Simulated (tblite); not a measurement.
**Run report: C$_{5}$H$_{11}$NOSi$_{2}$, geometry relaxation (part 1 of 4)**

C$_{5}$H$_{11}$NOSi$_{2}$, computed with GFN2-xTB geometry optimisation, gas phase (tblite 0.8.0).

It belongs to a series of runs on one base structure; here: constitutional isomer.

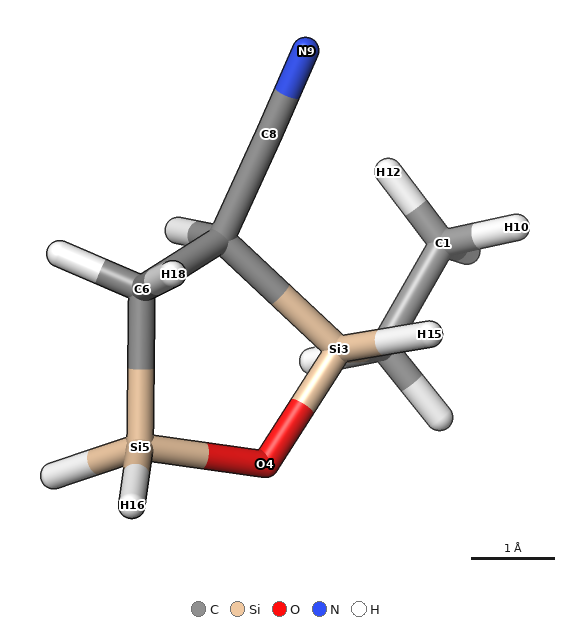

**Figure 1.** The structure as given in the input (stick view, seen at a tilt; atoms are numbered from 1 in the order of the input).

**Input file**
```
{"job": {"kind": "relax", "xc": "GFN2-xTB", "basis": "xTB"}, "charge": 0, "multiplicity": 1}
C      2.880800     0.481900    -0.050300
C      1.941200    -0.709000    -0.219000
Si     0.291700    -0.573200     0.631400
O     -0.750500    -1.894400     0.314900
Si    -2.306900    -1.558700    -0.282600
C     -2.303100     0.370000    -0.140800
C     -0.812100     0.851200    -0.210600
C     -0.599000     2.134300     0.474800
N     -0.436300     3.148800     0.994300
H      3.085100     0.684100     1.009900
H      3.820100     0.294600    -0.560400
H      2.430400     1.387200    -0.481100
H      1.781400    -0.891100    -1.268800
H      2.459000    -1.602500     0.180000
H      0.376700    -0.360200     2.095500
H     -3.364700    -2.163700     0.563300
H     -2.360100    -1.942600    -1.715100
H     -2.750500     0.617900     0.829700
H     -2.903500     0.834000    -0.920300
H     -0.484900     0.902100    -1.247800
```

The first line tells a small driver script what to run in tblite; the rest is the geometry in Å.

Run on 1 CPU thread, shared host.

Launch command:
```bash
OMP_NUM_THREADS=1 python <driver script> task.json out
```

**Output**
```
step      E/eV     max force
  0    -729.44252    1.825
  1    -729.58008    1.059
  2    -729.64700    1.285
  3    -729.64238    2.950
  4    -729.69134    0.526
  5    -729.70229    0.344
  6    -729.71120    0.308
  7    -729.71810    0.235
  8    -729.72608    0.263
  9    -729.73184    0.271
 10    -729.73656    0.260
 11    -729.74089    0.188
 12    -729.74515    0.141
 13    -729.74827    0.127
 14    -729.74986    0.073
 15    -729.75062    0.057
 16    -729.75124    0.054
 17    -729.75192    0.058
 18    -729.75255    0.059
 19    -729.75303    0.047
 20    -729.75340    0.039
 21    -729.75374    0.038
 22    -729.75409    0.041
 23    -729.75440    0.049
 24    -729.75462    0.039
 25    -729.75476    0.029
 26    -729.75486    0.024
 27    -729.75493    0.017
 28    -729.75498    0.015
 29    -729.75503    0.015
 30    -729.75507    0.020
 31    -729.75512    0.021
 32    -729.75516    0.015
 33    -729.75519    0.014
 34    -729.75523    0.013
 35    -729.75526    0.014
 36    -729.75529    0.013
 37    -729.75533    0.016
 38    -729.75536    0.015
 39    -729.75539    0.013
 40    -729.75542    0.013
 41    -729.75545    0.016
 42    -729.75549    0.016
 43    -729.75553    0.015
 44    -729.75557    0.015
 45    -729.75560    0.011
 46    -729.75563    0.018
 47    -729.75567    0.018
 48    -729.75570    0.011
 49    -729.75572    0.010
 50    -729.75574    0.010
 51    -729.75576    0.014
 52    -729.75578    0.013
 53    -729.75581    0.012
 54    -729.75584    0.011
 55    -729.75586    0.013
 56    -729.75589    0.016
 57    -729.75593    0.013
 58    -729.75597    0.013
 59    -729.75600    0.014
 60    -729.75603    0.015
 61    -729.75607    0.016
 62    -729.75612    0.015
 63    -729.75615    0.012
 64    -729.75618    0.009
```

**Trajectory as extended XYZ (Å, eV, eV/Å), 41 of the 65 frames kept, from step=0 to step=64**
```
20
Properties=species:S:1:pos:R:3:forces:R:3 step=0 energy=-729.44252
C     2.8808    0.4819   -0.0503   -0.3760   0.4070   0.1720
C     1.9412   -0.7090   -0.2190    0.8530  -0.6010   0.3350
Si    0.2917   -0.5732    0.6314   -1.8030  -0.1500   0.2400
O    -0.7505   -1.8944    0.3149   -0.3360   1.5240  -0.2100
Si   -2.3069   -1.5587   -0.2826    0.7470   0.0590   0.1880
C    -2.3031    0.3700   -0.1408    0.6700  -0.4040   0.0930
C    -0.8121    0.8512   -0.2106   -0.1360   0.0800   1.4130
C    -0.5990    2.1343    0.4748   -0.2160  -0.5330  -0.7040
N    -0.4363    3.1488    0.9943   -0.0990  -0.7750  -0.2840
H     3.0851    0.6841    1.0099   -0.0760  -0.1100  -0.3680
H     3.8201    0.2946   -0.5604    0.0720   0.0060   0.0150
H     2.4304    1.3872   -0.4811    0.1570  -0.2470   0.1710
H     1.7814   -0.8911   -1.2688    0.0540  -0.1050  -0.4950
H     2.4590   -1.6025    0.1800   -0.2000   0.2910  -0.2310
H     0.3767   -0.3602    2.0955   -0.0810  -0.1790  -0.3420
H    -3.3647   -2.1637    0.5633    0.5230   0.1020  -0.2210
H    -2.3601   -1.9426   -1.7151    0.0970  -0.0470   0.4290
H    -2.7505    0.6179    0.8297    0.2100   0.2160  -0.2190
H    -2.9035    0.8340   -0.9203    0.0320   0.1570   0.0750
H    -0.4849    0.9021   -1.2478   -0.0930   0.3080  -0.0580
20
Properties=species:S:1:pos:R:3:forces:R:3 step=2 energy=-729.64700
C     2.8735    0.4883   -0.0474   -0.0510  -0.2190  -0.0800
C     1.9528   -0.7220   -0.2125   -0.4810   0.0940  -0.0950
Si    0.2429   -0.5750    0.6364    0.3470   0.3460  -0.0420
O    -0.7635   -1.8418    0.3076   -0.1520   0.2850  -0.0480
Si   -2.2845   -1.5552   -0.2779   -0.1370   0.1880  -0.1060
C    -2.2849    0.3590   -0.1383   -0.0560   0.0380  -0.0070
C    -0.8144    0.8478   -0.1762    0.0030  -0.2530  -0.2030
C    -0.6068    2.1216    0.4543   -0.3010  -1.0830  -0.6230
N    -0.4402    3.1180    0.9820    0.1230   0.6630   0.3550
H     3.0825    0.6811    0.9998   -0.0310  -0.0100   0.0420
H     3.8193    0.2965   -0.5576   -0.0650   0.0560   0.0710
H     2.4331    1.3819   -0.4765   -0.0740   0.0500   0.0090
H     1.7853   -0.8946   -1.2810    0.1210  -0.0420   0.0550
H     2.4570   -1.5995    0.1750    0.0830  -0.1630   0.0300
H     0.3723   -0.3677    2.0839   -0.1400  -0.1580  -0.0790
H    -3.3426   -2.1596    0.5547    0.4500   0.0490  -0.1110
H    -2.3554   -1.9448   -1.6979    0.1360  -0.0820   0.2670
H    -2.7421    0.6257    0.8210    0.1360   0.1080  -0.0840
H    -2.8983    0.8378   -0.9140    0.2460  -0.0040   0.1900
H    -0.4912    0.9133   -1.2386   -0.1560   0.1370   0.4590
20
Properties=species:S:1:pos:R:3:forces:R:3 step=3 energy=-729.64238
C     2.8706    0.4857   -0.0481   -0.1160  -0.2040  -0.0680
C     1.9460   -0.7243   -0.2123   -0.3700   0.0670  -0.1090
Si    0.2308   -0.5692    0.6371    0.9000   0.4000  -0.0330
O    -0.7718   -1.8147    0.3037    0.0390  -0.2480   0.0470
Si   -2.2782   -1.5502   -0.2781   -0.4540   0.2450  -0.1990
C    -2.2791    0.3556   -0.1375   -0.2410   0.0980  -0.0100
C    -0.8148    0.8407   -0.1680   -0.1420  -0.5530  -0.6260
C    -0.6153    2.0988    0.4358    0.3430   2.5480   1.4470
N    -0.4398    3.1156    0.9825   -0.3790  -2.1730  -1.2060
H     3.0808    0.6798    0.9968   -0.0360  -0.0120   0.1130
H     3.8172    0.2986   -0.5548   -0.0370   0.0100   0.0230
H     2.4324    1.3812   -0.4747   -0.0940   0.0560  -0.0090
H     1.7895   -0.8967   -1.2843    0.0760  -0.0380   0.1120
H     2.4585   -1.6024    0.1740   -0.0250  -0.0710   0.0150
H     0.3678   -0.3738    2.0777   -0.1400  -0.1260   0.0620
H    -3.3247   -2.1569    0.5489    0.3170  -0.0170   0.0030
H    -2.3509   -1.9472   -1.6855    0.1380  -0.1120   0.0880
H    -2.7360    0.6308    0.8157    0.0770   0.0810   0.0450
H    -2.8910    0.8390   -0.9074    0.2070   0.0280   0.0830
H    -0.4971    0.9204   -1.2246   -0.0640   0.0210   0.2210
20
Properties=species:S:1:pos:R:3:forces:R:3 step=5 energy=-729.70229
C     2.8664    0.4814   -0.0492   -0.0550  -0.0330   0.0040
C     1.9390   -0.7248   -0.2143    0.0240  -0.0220  -0.0650
Si    0.2466   -0.5592    0.6358    0.1880   0.0590  -0.0590
O    -0.7723   -1.8132    0.3041    0.0570   0.0590   0.0290
Si   -2.2858   -1.5428   -0.2823   -0.0250   0.1420  -0.0450
C    -2.2826    0.3571   -0.1372   -0.0700   0.0690   0.0320
C    -0.8178    0.8331   -0.1749   -0.0470   0.0160  -0.0410
C    -0.6173    2.1065    0.4413   -0.1270  -0.3100  -0.0780
N    -0.4420    3.1034    0.9751    0.0200   0.1930   0.0680
H     3.0792    0.6788    0.9983   -0.0700  -0.0470   0.0170
H     3.8158    0.2990   -0.5538   -0.0640  -0.0100   0.0200
H     2.4301    1.3818   -0.4742   -0.0680  -0.0130   0.0140
H     1.7919   -0.8984   -1.2831    0.0220  -0.0540  -0.0050
H     2.4570   -1.6036    0.1736   -0.0860  -0.0070  -0.0120
H     0.3633   -0.3784    2.0784   -0.0980  -0.0980   0.0800
H    -3.3131   -2.1572    0.5484    0.1850  -0.0650   0.0760
H    -2.3463   -1.9510   -1.6813    0.1110  -0.1160  -0.0160
H    -2.7328    0.6344    0.8164    0.0440   0.0910   0.0880
H    -2.8850    0.8409   -0.9050    0.0690   0.1140  -0.0400
H    -0.4995    0.9229   -1.2189   -0.0110   0.0310  -0.0660
20
Properties=species:S:1:pos:R:3:forces:R:3 step=6 energy=-729.71120
C     2.8628    0.4788   -0.0495   -0.0160   0.0430   0.0190
C     1.9367   -0.7264   -0.2166    0.1460  -0.0170  -0.0510
Si    0.2544   -0.5534    0.6339   -0.0820  -0.0630  -0.0050
O    -0.7723   -1.8057    0.3043    0.0530   0.0950   0.0100
Si   -2.2878   -1.5353   -0.2850    0.1270   0.0350   0.0120
C    -2.2845    0.3587   -0.1360   -0.0210   0.0900   0.0320
C    -0.8204    0.8293   -0.1766   -0.0010   0.0950   0.0410
C    -0.6222    2.1018    0.4403   -0.0990  -0.2820  -0.0740
N    -0.4430    3.0990    0.9718    0.0180   0.2290   0.0920
H     3.0763    0.6769    0.9985   -0.0820  -0.0580   0.0010
H     3.8132    0.2992   -0.5524   -0.0540  -0.0170   0.0070
H     2.4274    1.3814   -0.4733   -0.0620  -0.0400   0.0210
H     1.7941   -0.9009   -1.2837   -0.0020  -0.0600  -0.0670
H     2.4541   -1.6044    0.1727   -0.0790  -0.0220  -0.0040
H     0.3582   -0.3839    2.0797   -0.0720  -0.0780   0.0580
H    -3.3007   -2.1587    0.5492    0.1110  -0.0880   0.1170
H    -2.3408   -1.9559   -1.6781    0.1000  -0.1060  -0.0660
H    -2.7294    0.6391    0.8180    0.0130   0.0860   0.1030
H    -2.8798    0.8450   -0.9041   -0.0010   0.1460  -0.0800
H    -0.5016    0.9259   -1.2165    0.0050   0.0130  -0.1660
20
Properties=species:S:1:pos:R:3:forces:R:3 step=8 energy=-729.72608
C     2.8562    0.4763   -0.0492    0.0300   0.0570   0.0080
C     1.9385   -0.7297   -0.2238    0.0420  -0.0150   0.0000
Si    0.2637   -0.5459    0.6313   -0.2410  -0.0810   0.0660
O    -0.7696   -1.7879    0.3049    0.0090  -0.0190  -0.0330
Si   -2.2842   -1.5216   -0.2893    0.1380  -0.1360   0.0380
C    -2.2895    0.3678   -0.1326    0.0350   0.0740  -0.0190
C    -0.8242    0.8267   -0.1801    0.0730   0.0990   0.0060
C    -0.6338    2.0917    0.4417    0.0570   0.1350   0.0460
N    -0.4461    3.0934    0.9656   -0.0410   0.0430   0.0280
H     3.0659    0.6698    0.9997   -0.0750  -0.0470   0.0200
H     3.8058    0.2989   -0.5496    0.0260   0.0060  -0.0230
H     2.4181    1.3785   -0.4704   -0.0560  -0.0300   0.0140
H     1.7981   -0.9092   -1.2892   -0.0100  -0.0430  -0.0960
H     2.4452   -1.6085    0.1715   -0.0050  -0.0590   0.0140
H     0.3446   -0.3986    2.0847   -0.0260  -0.0420  -0.0210
H    -3.2708   -2.1667    0.5581    0.0650  -0.0730   0.1130
H    -2.3243   -1.9712   -1.6757    0.0840  -0.0450  -0.0370
H    -2.7225    0.6530    0.8268   -0.0200   0.0580   0.0250
H    -2.8706    0.8617   -0.9067   -0.0710   0.1300  -0.0250
H    -0.5058    0.9320   -1.2210   -0.0130  -0.0140  -0.1230
20
Properties=species:S:1:pos:R:3:forces:R:3 step=10 energy=-729.73656
C     2.8531    0.4765   -0.0488   -0.0170  -0.0550  -0.0160
C     1.9404   -0.7327   -0.2295   -0.1280  -0.0380   0.0220
Si    0.2614   -0.5445    0.6322   -0.0500   0.0280  -0.0040
O    -0.7657   -1.7816    0.3039   -0.0110  -0.1300  -0.0420
Si   -2.2764   -1.5193   -0.2909   -0.0360  -0.0610   0.0010
C    -2.2925    0.3792   -0.1317    0.0480  -0.0240  -0.0540
C    -0.8226    0.8318   -0.1849    0.0380   0.0390  -0.0270
C    -0.6380    2.0921    0.4455    0.1260   0.2270  -0.0170
N    -0.4505    3.0964    0.9650   -0.0590   0.0040   0.0410
H     3.0538    0.6620    1.0027   -0.0390  -0.0210   0.0170
H     3.8022    0.2992   -0.5492    0.0490   0.0460  -0.0100
H     2.4075    1.3751   -0.4678   -0.0310  -0.0060   0.0090
H     1.8003   -0.9175   -1.2973    0.0020  -0.0040   0.0120
H     2.4382   -1.6149    0.1716    0.0220  -0.0200  -0.0040
H     0.3331   -0.4116    2.0883   -0.0080  -0.0190  -0.0460
H    -3.2457   -2.1774    0.5724    0.0880  -0.0250   0.0510
H    -2.3069   -1.9850   -1.6771    0.0680   0.0100   0.0500
H    -2.7191    0.6662    0.8346    0.0050   0.0100  -0.1140
H    -2.8685    0.8816   -0.9098   -0.0390   0.0390   0.0950
H    -0.5093    0.9348   -1.2322   -0.0280   0.0000   0.0360
20
Properties=species:S:1:pos:R:3:forces:R:3 step=11 energy=-729.74089
C     2.8519    0.4757   -0.0490   -0.0490  -0.0900  -0.0170
C     1.9386   -0.7349   -0.2310   -0.1240  -0.0360   0.0170
Si    0.2576   -0.5443    0.6327    0.0480   0.0440  -0.0560
O    -0.7642   -1.7835    0.3023    0.0030  -0.1180  -0.0340
Si   -2.2734   -1.5211   -0.2911   -0.0890   0.0230  -0.0130
C    -2.2921    0.3833   -0.1329    0.0400  -0.0510  -0.0480
C    -0.8206    0.8362   -0.1871    0.0020   0.0210  -0.0180
C    -0.6360    2.0969    0.4458    0.1020   0.1390  -0.0750
N    -0.4536    3.1006    0.9675   -0.0460   0.0340   0.0580
H     3.0478    0.6582    1.0043   -0.0220  -0.0150  -0.0050
H     3.8024    0.3005   -0.5495    0.0150   0.0530   0.0140
H     2.4025    1.3735   -0.4665   -0.0110  -0.0130   0.0110
H     1.8008   -0.9208   -1.3005   -0.0020   0.0080   0.0640
H     2.4361   -1.6180    0.1716    0.0070   0.0100  -0.0160
H     0.3287   -0.4169    2.0885   -0.0080  -0.0100  -0.0370
H    -3.2345   -2.1826    0.5800    0.0850  -0.0110   0.0300
H    -2.2983   -1.9900   -1.6771    0.0540   0.0210   0.0670
H    -2.7181    0.6715    0.8348    0.0220  -0.0160  -0.1410
H    -2.8696    0.8908   -0.9089   -0.0100  -0.0090   0.1180
H    -0.5111    0.9355   -1.2370   -0.0170   0.0150   0.0820
20
Properties=species:S:1:pos:R:3:forces:R:3 step=13 energy=-729.74827
C     2.8463    0.4700   -0.0498   -0.0570  -0.0480   0.0060
C     1.9312   -0.7409   -0.2329    0.0070  -0.0050  -0.0020
Si    0.2512   -0.5427    0.6303    0.0980  -0.0130  -0.0800
O    -0.7614   -1.7897    0.2974    0.0270  -0.0030  -0.0230
Si   -2.2710   -1.5219   -0.2915   -0.0440   0.1020   0.0040
C    -2.2887    0.3880   -0.1372    0.0190  -0.0240  -0.0090
C    -0.8170    0.8452   -0.1900   -0.0170   0.0140   0.0150
C    -0.6283    2.1102    0.4407    0.0040  -0.0240  -0.0830
N    -0.4613    3.1098    0.9748   -0.0130   0.0510   0.0340
H     3.0358    0.6503    1.0061   -0.0020  -0.0180  -0.0330
H     3.8021    0.3057   -0.5487   -0.0690   0.0240   0.0470
H     2.3932    1.3690   -0.4633    0.0070  -0.0340   0.0110
H     1.8013   -0.9268   -1.3033   -0.0360   0.0030   0.0670
H     2.4319   -1.6227    0.1705   -0.0290   0.0220  -0.0130
H     0.3201   -0.4272    2.0865   -0.0080   0.0100  -0.0280
H    -3.2091   -2.1926    0.5953    0.0350   0.0020   0.0180
H    -2.2800   -1.9981   -1.6732    0.0110   0.0230   0.0320
H    -2.7146    0.6802    0.8278    0.0210  -0.0530  -0.0540
H    -2.8717    0.9067   -0.9013    0.0120  -0.0600   0.0410
H    -0.5151    0.9383   -1.2411    0.0330   0.0310   0.0510
```

Time and hardware: the GFN2-xTB geometry optimisation behind this (20 atoms in its input) needed 1.1 s of wall time on one thread of Arm Neoverse N1, with a peak memory of 0.18 GiB. The machine was shared with other jobs.
